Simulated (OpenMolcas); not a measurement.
# GeH3S (SMILES [S][GeH3]) at ROCCSD(T)/def2-SVP (electric field -0.02 a.u., field axis y)

What is the energy difference between two shapes of GeH3S at ROCCSD(T)/def2-SVP (electric field -0.02 a.u., field axis y)? 

Program for the calculation: OpenMolcas 26.06.

2 further runs of the same task are left out: 2 set aside as unsound or not needed.

## 1. The structure to begin with

GeH3S has 5 atoms, charge 0, and is taken as a doublet. As SMILES, `[S][GeH3]`. The shape is that of a PBE0-D4/def2-TZVP optimisation.

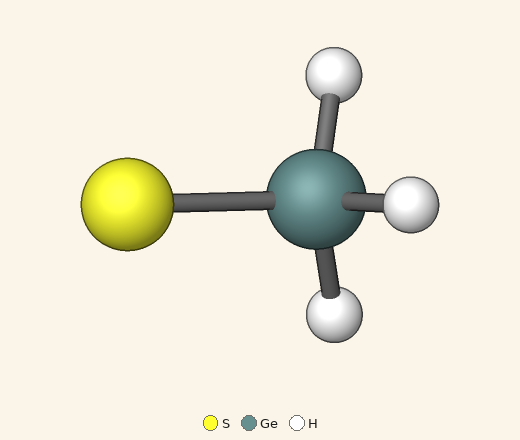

Viewed from a chosen angle; sulfur yellow, germanium teal, hydrogen white.

## 2. A single-point energy at ROCCSD(T)/def2-SVP (electric field -0.02 a.u., field axis y)

Input file struct.xyz:

```xyz
5

S      1.402000    -0.324400     1.480500
Ge    -0.107800     0.003300    -0.099700
H     -1.018500     1.187500     0.257300
H      0.717800     0.325900    -1.356400
H     -0.943600    -1.265900    -0.323200
```

Input file mol.input:

```
* GeH3S CCSD(T)
&GATEWAY
Coord=struct.xyz
Basis=def2-SVP
Group=NoSym
&SEWARD
&FFPT
Dipole
Y 0.02
&SCF
UHF
Spin=2
PrOrbitals=1 1
&RASSCF
FileOrb=$Project.UnaOrb
Spin=2
Nactel=1 0 0
Inactive=25
Ras2=1
OutOrbitals=Canonical
OrbListing=Few
&MOTRA
JobIph
Frozen=14
&CCSDT
CCT
Triples=3
Iterations=50
Extrapolation=5 4
```

Launch:

```bash
export MOLCAS_MEM=1860
pymolcas mol.input > mol.log
```

The program printed:

```text
--- Start Module: gateway ---
[...]
--- Stop Module: gateway /rc=_RC_ALL_IS_WELL_ ---
[...]
      Basis functions           65
[...]
       Convergence after  24 Iterations
[...]
::    Total SCF energy                              -2474.2513438624
[...]
      Total spin, S                                     0.5041971554
[...]
      Number of active orbitals                  1
[...]
      Spin quantum number                      0.5
[...]
      Active orbitals                            1
[...]
      Number of CSFs                             1
[...]
      Number of root(s) required                 1
[...]
      Convergence after  7 iterations
[...]
      printout of CI-coefficients larger than  0.05 for root  1
      energy=   -2474.247358
      conf/sym  1     Coeff  Weight
             1  u   1.00000 1.00000
      Natural orbitals and occupation numbers for root  1
      sym 1:   1.000000
      ************************************************************************************************************************
      *                                                    Final results                                                     *
[...]
::    RASSCF root number  1 Total energy:  -2474.24735790
[...]
      Total electronic charge=   51.000000
      Total            charge=   -0.000000
[...]
      Dipole Moment (debye):
      Origin of the operator (angstrom)=    0.3269   -0.0907    0.3538
                   X= -9.5471E-01               Y= -1.5771E+00               Z= -9.3366E-01           Total=  2.0665E+00
      Quadrupole Moment (debye*angstrom):
[...]
--- Start Module: motra ---
[...]
      *** WARNING: Default frozen orbitals is overwritten by user input.
      *** Default values:  19
[...]
--- Stop Module: motra /rc=_RC_ALL_IS_WELL_ ---
--- Start Module: ccsdt ---
[...]
      Convergence after                    14  Iterations
      Total energy (diff) :   -2474.61701496       0.00000008
[...]
 METHOD                       : CCSD+T(CCSD)+<T3(1)WT1>+<T3(1)UT2> = CCSD(T)
[...]
       CCSD     =     -2474.6170149636550
[...]
--- Stop Module: ccsdt /rc=_RC_ALL_IS_WELL_ ---
[...]
```

Wall time 15 s (1 thread of Arm Neoverse V1, shared host); peak memory 0.4 GiB.

## 3. The distorted shape

Input file struct.xyz:

```xyz
5

S      1.394707    -0.337607     1.504527
Ge    -0.059416     0.073770    -0.192961
H     -1.082094     1.108858     0.309976
H      0.746804     0.296355    -1.366456
H     -0.941883    -1.249249    -0.329928
```

Input file mol.inp:

```
>>> EXPORT MOLCAS_PRINT=2

&GATEWAY
  Coord=struct.xyz
  Basis=def2-SVP
  Group=NoSym

&SEWARD

&FFPT
  Dipole
  Y 0.02

&SCF
  UHF
  Spin=2
  PrOrbitals=1 1

&RASSCF
  FileOrb=$Project.UnaOrb
  Spin=2
  Nactel=1 0 0
  Inactive=25
  Ras2=1
  OutOrbitals=Canonical
  OrbListing=Few

&MOTRA
  JobIph
  Frozen=14

&CCSDT
  CCT
  Triples=3
  Iterations=50
  Extrapolation=5 4
```

Launch:

```bash
export MOLCAS_MEM=1860
pymolcas mol.inp > mol.log
```

The program printed:

```text
--- Start Module: gateway ---
[...]
--- Stop Module: gateway /rc=_RC_ALL_IS_WELL_ ---
[...]
      Basis functions           65
[...]
       Convergence after  27 Iterations
[...]
::    Total SCF energy                              -2474.2398651675
[...]
      Total spin, S                                     0.5043650485
[...]
      Number of active orbitals                  1
[...]
      Spin quantum number                      0.5
[...]
      Active orbitals                            1
[...]
      Number of CSFs                             1
[...]
      Number of root(s) required                 1
[...]
      Convergence after  9 iterations
[...]
      printout of CI-coefficients larger than  0.05 for root  1
      energy=   -2474.235873
      conf/sym  1     Coeff  Weight
             1  u   1.00000 1.00000
      Natural orbitals and occupation numbers for root  1
      sym 1:   1.000000
      ************************************************************************************************************************
      *                                                    Final results                                                     *
[...]
::    RASSCF root number  1 Total energy:  -2474.23587314
[...]
      Total electronic charge=   51.000000
      Total            charge=   -0.000000
[...]
      Dipole Moment (debye):
      Origin of the operator (angstrom)=    0.3573   -0.0476    0.2979
                   X= -7.9270E-01               Y= -1.0468E+00               Z= -1.5904E+00           Total=  2.0624E+00
      Quadrupole Moment (debye*angstrom):
[...]
--- Start Module: motra ---
[...]
      *** WARNING: Default frozen orbitals is overwritten by user input.
      *** Default values:  19
[...]
--- Stop Module: motra /rc=_RC_ALL_IS_WELL_ ---
--- Start Module: ccsdt ---
[...]
      Convergence after                    25  Iterations
      Total energy (diff) :   -2474.60637327       0.00000010
[...]
 METHOD                       : CCSD+T(CCSD)+<T3(1)WT1>+<T3(1)UT2> = CCSD(T)
[...]
       CCSD     =     -2474.6063732725461
[...]
--- Stop Module: ccsdt /rc=_RC_ALL_IS_WELL_ ---
[...]
```

It took 19 s on 1 thread of Arm Neoverse V1, shared host; peak memory 0.4 GiB.

## 4. What came out

At ROCCSD(T)/def2-SVP (electric field -0.02 a.u., field axis y), 14 core orbitals frozen:

```
                              quantity           value
             first shape: total energy  -2474.62664 Eh
           first shape: (T) correction       -9.63 mEh
         distorted shape: total energy  -2474.61612 Eh
       distorted shape: (T) correction       -9.75 mEh
energy change with the atoms displaced        0.286 eV
```

What this shows: With the atoms displaced the energy rises by 0.29 eV (6.6 kcal/mol). The first shape isn't relaxed at this level, so the change isn't measured from a minimum.
